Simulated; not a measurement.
## GaCl₃: frequency calculation

System: GaCl₃, SMILES [Cl][Ga]([Cl])[Cl].
Method: MP2/aug-cc-pVDZ, RHF.

The geometry was optimised with MP2/aug-cc-pVDZ. Figures and captions count atoms from 1; the log counts them from 0 in places.

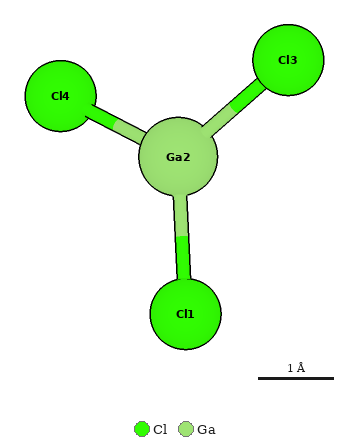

The structure (ball-and-stick view, seen at a tilt; atoms are numbered from 1 in the order of the input). Sticks mark near contacts. Bond lengths as drawn: Cl–Ga 2.14 Å.

The input:
```yaml
crystal:
  periodic: [false, false, false]
  atoms:
    - symbol: Cl
      position_ang: [0.877708, 0.376436, 1.911984]
    - symbol: Ga
      position_ang: [0.013872, -0.015100, -0.005077]
    - symbol: Cl
      position_ang: [-0.091699, -2.020549, -0.741048]
    - symbol: Cl
      position_ang: [-0.744381, 1.598814, -1.186159]
basis:
  gaussian:
    orbitals: aug-cc-pVDZ
correlation:
  method: mp2
phonons:
  temperatures: {t_min: 298.15, t_max: 298.15, t_step: 1}
```

Run on 1 thread of Intel Xeon @ 2.50GHz (Skylake/Cascade Lake), 16 GiB of memory available, shared host.

Launch command:
```bash
dft run run.yaml --threads 1 --pin off --max-ram 3480MiB --events-out events.jsonl --progress --plain --runs-dir runs
```

The program's output:
```
Functional definition: HF
  name "HF"
  exchange = exact_x
  correlation = 0
these checks for a lower state are left out or cut short: cluster_reference
1298 factors; integrals over basis functions are off by at most 2.5e-4 eV
mean field evaluation 1: about -89848.5416 eV, gradient 1.9e1 eV
mean field evaluation 2: about -89848.5442 eV, gradient 1.9e1 eV
mean field evaluation 4: about -89849.7777 eV, gradient 1.4e0 eV
mean field evaluation 8: about -89849.7876 eV, gradient 1.3e-3 eV
mean field -89849.78755265 eV, -3301.9187901863 hartree, gradient 1.2e-6 eV, S^2 0.000000; 0 other end points of the search recorded, 0 dependent functions left out
24 core orbitals not correlated: weight in the atoms' cores, before any rotation towards them, 1.000 or more for the frozen orbitals, at most 0.000 for the correlated occupied ones
reference -89849.78755265 eV, -3301.9187901863 hartree; 17, 17 occupied and 76, 76 virtual orbitals, 1298 factors
second order -13.95648254 eV of doubles, -0.00000000 eV of singles
the calculation of the forces begins
these checks for a lower state are left out or cut short: starts, cluster_reference, orbital_swaps, neighbouring_geometries, increment
1298 factors; integrals over basis functions are off by at most 2.5e-4 eV
mean field evaluation 16: about -89849.7874 eV, gradient 8.7e-3 eV
mean field -89849.78737090 eV, -3301.9187835073 hartree, gradient 2.4e-6 eV, S^2 0.000000; 0 other end points of the search recorded, 0 dependent functions left out
24 core orbitals not correlated: weight in the atoms' cores, before any rotation towards them, 1.000 or more for the frozen orbitals, at most 0.000 for the correlated occupied ones
reference -89849.78737090 eV, -3301.9187835073 hartree; 17, 17 occupied and 76, 76 virtual orbitals, 1298 factors
second order -13.95664583 eV of doubles, -0.00000000 eV of singles
the calculation of the forces begins
these checks for a lower state are left out or cut short: starts, cluster_reference, orbital_swaps, neighbouring_geometries, increment
1298 factors; integrals over basis functions are off by at most 2.5e-4 eV
mean field -89849.78769494 eV, -3301.9187954156 hartree, gradient 2.4e-6 eV, S^2 0.000000; 0 other end points of the search recorded, 0 dependent functions left out
24 core orbitals not correlated: weight in the atoms' cores, before any rotation towards them, 1.000 or more for the frozen orbitals, at most 0.000 for the correlated occupied ones
reference -89849.78769494 eV, -3301.9187954156 hartree; 17, 17 occupied and 76, 76 virtual orbitals, 1298 factors
second order -13.95632042 eV of doubles, -0.00000000 eV of singles
the calculation of the forces begins
these checks for a lower state are left out or cut short: starts, cluster_reference, orbital_swaps, neighbouring_geometries, increment
1298 factors; integrals over basis functions are off by at most 2.5e-4 eV
mean field evaluation 32: about -89849.7875 eV, gradient 2.4e-6 eV
mean field -89849.78749711 eV, -3301.9187881454 hartree, gradient 2.4e-6 eV, S^2 0.000000; 0 other end points of the search recorded, 0 dependent functions left out
24 core orbitals not correlated: weight in the atoms' cores, before any rotation towards them, 1.000 or more for the frozen orbitals, at most 0.000 for the correlated occupied ones
reference -89849.78749711 eV, -3301.9187881454 hartree; 17, 17 occupied and 76, 76 virtual orbitals, 1298 factors
second order -13.95648343 eV of doubles, -0.00000000 eV of singles
the calculation of the forces begins
these checks for a lower state are left out or cut short: starts, cluster_reference, orbital_swaps, neighbouring_geometries, increment
1298 factors; integrals over basis functions are off by at most 2.5e-4 eV
mean field -89849.78749650 eV, -3301.9187881231 hartree, gradient 2.4e-6 eV, S^2 0.000000; 0 other end points of the search recorded, 0 dependent functions left out
24 core orbitals not correlated: weight in the atoms' cores, before any rotation towards them, 1.000 or more for the frozen orbitals, at most 0.000 for the correlated occupied ones
reference -89849.78749650 eV, -3301.9187881231 hartree; 17, 17 occupied and 76, 76 virtual orbitals, 1298 factors
second order -13.95648344 eV of doubles, -0.00000000 eV of singles
the calculation of the forces begins
these checks for a lower state are left out or cut short: starts, cluster_reference, orbital_swaps, neighbouring_geometries, increment
1298 factors; integrals over basis functions are off by at most 2.5e-4 eV
mean field -89849.78763670 eV, -3301.9187932753 hartree, gradient 2.4e-6 eV, S^2 0.000000; 0 other end points of the search recorded, 0 dependent functions left out
24 core orbitals not correlated: weight in the atoms' cores, before any rotation towards them, 1.000 or more for the frozen orbitals, at most 0.000 for the correlated occupied ones
reference -89849.78763670 eV, -3301.9187932753 hartree; 17, 17 occupied and 76, 76 virtual orbitals, 1298 factors
second order -13.95638960 eV of doubles, -0.00000000 eV of singles
the calculation of the forces begins
these checks for a lower state are left out or cut short: starts, cluster_reference, orbital_swaps, neighbouring_geometries, increment
1298 factors; integrals over basis functions are off by at most 2.5e-4 eV
mean field -89849.78745046 eV, -3301.9187864312 hartree, gradient 2.4e-6 eV, S^2 0.000000; 0 other end points of the search recorded, 0 dependent functions left out
24 core orbitals not correlated: weight in the atoms' cores, before any rotation towards them, 1.000 or more for the frozen orbitals, at most 0.000 for the correlated occupied ones
reference -89849.78745046 eV, -3301.9187864312 hartree; 17, 17 occupied and 76, 76 virtual orbitals, 1298 factors
second order -13.95657670 eV of doubles, -0.00000000 eV of singles
the calculation of the forces begins
these checks for a lower state are left out or cut short: starts, cluster_reference, orbital_swaps, neighbouring_geometries, increment
1298 factors; integrals over basis functions are off by at most 2.5e-4 eV
mean field -89849.78734049 eV, -3301.9187823897 hartree, gradient 2.4e-6 eV, S^2 0.000000; 0 other end points of the search recorded, 0 dependent functions left out
24 core orbitals not correlated: weight in the atoms' cores, before any rotation towards them, 1.000 or more for the frozen orbitals, at most 0.000 for the correlated occupied ones
reference -89849.78734049 eV, -3301.9187823897 hartree; 17, 17 occupied and 76, 76 virtual orbitals, 1298 factors
second order -13.95667109 eV of doubles, -0.00000000 eV of singles
the calculation of the forces begins
mean field evaluation 64: about -89849.7873 eV, gradient 2.4e-6 eV
these checks for a lower state are left out or cut short: starts, cluster_reference, orbital_swaps, neighbouring_geometries, increment
1298 factors; integrals over basis functions are off by at most 2.5e-4 eV
mean field -89849.78771469 eV, -3301.9187961415 hartree, gradient 2.4e-6 eV, S^2 0.000000; 0 other end points of the search recorded, 0 dependent functions left out
24 core orbitals not correlated: weight in the atoms' cores, before any rotation towards them, 1.000 or more for the frozen orbitals, at most 0.000 for the correlated occupied ones
reference -89849.78771469 eV, -3301.9187961415 hartree; 17, 17 occupied and 76, 76 virtual orbitals, 1298 factors
second order -13.95629514 eV of doubles, -0.00000000 eV of singles
the calculation of the forces begins
Total energy: -89863.74403519 eV, -3302.4316814598 hartree
Atom 0 at     0.877708     0.376436     1.911984 Å, force     0.000189     0.000086     0.000420 eV/Å
Atom 1 at     0.013872    -0.015100    -0.005077 Å, force     0.000022     0.000010     0.000050 eV/Å
Atom 2 at    -0.091699    -2.020549    -0.741048 Å, force    -0.000028    -0.000480    -0.000182 eV/Å
Atom 3 at    -0.744381     1.598814    -1.186159 Å, force    -0.000184     0.000384    -0.000288 eV/Å
Dipole moment:    -0.000003    -0.000001    -0.000006 e Å
Vibrations: 123.58 123.58 147.49 374.27 466.79 466.79 cm⁻¹, zero-point energy 0.105543 eV
Checks for a lower state left out: cluster_reference
```

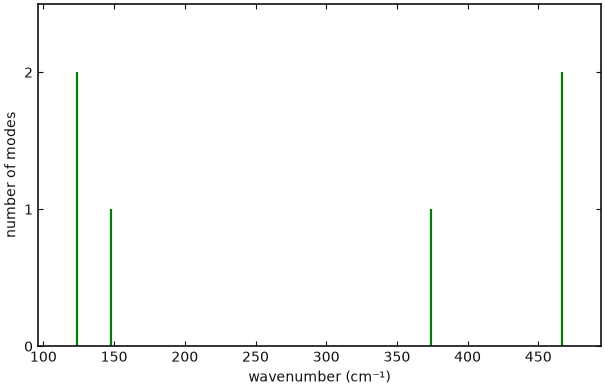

Harmonic vibrational wavenumbers from the force constants; neighbouring modes closer than 3 cm⁻¹ are counted in one stick. 6 modes from 124 to 467 cm⁻¹, none imaginary.

Results in brief:

```json
{"quantity": "outcome", "value": "converged"}
{"quantity": "total energy", "value": "−3302.431681 hartree"}
{"quantity": "SCF energy", "value": "−3301.918790 hartree"}
{"quantity": "MP2 energy", "value": "−3302.431681 hartree"}
{"quantity": "correlation energy", "value": "−0.512891 hartree"}
{"quantity": "basis functions", "value": "117"}
{"quantity": "largest force", "value": "0.001 eV/Å"}
{"quantity": "SCF solution under orbital rotations", "value": "stable"}
{"quantity": "zero-point energy", "value": "0.003879 hartree"}
{"quantity": "wavenumbers, lowest and highest", "value": "124 and 467 cm⁻¹"}
{"quantity": "wall time", "value": "1.7 min"}
{"quantity": "peak memory", "value": "0.37 GiB"}
```
